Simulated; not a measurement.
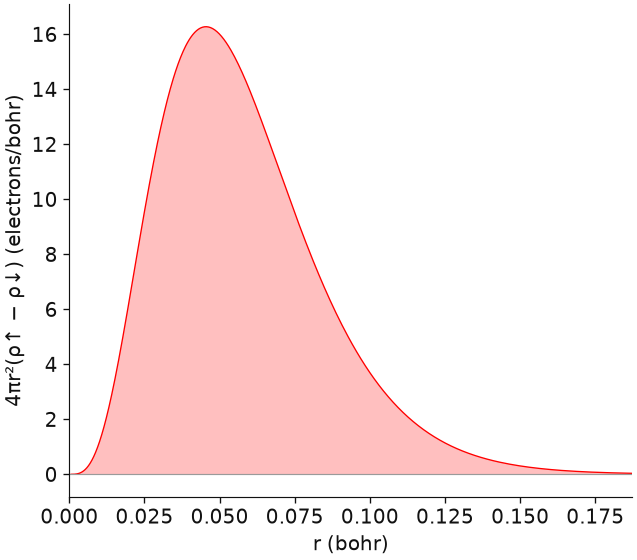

Po⁷⁵⁺ (Z = 84, 9 electrons) in the configuration [He] 2s2 2p5 (high spin). Level of theory: scalar-relativistic Kohn-Sham, r2SCAN, spin-polarised, spherical densities, finite nucleus. Computed with the in-house radial solver.

The plot shows the radial spin density.

Read the plot.

The curve integrates to 1 unpaired electron, held by 2p (+1). Its largest value, 16.3 electrons/bohr, lies near r = 0.046 bohr. Regions of the opposite sign are negligible.

The run behind this took 0.07 s of wall time on one thread (processor not recorded).
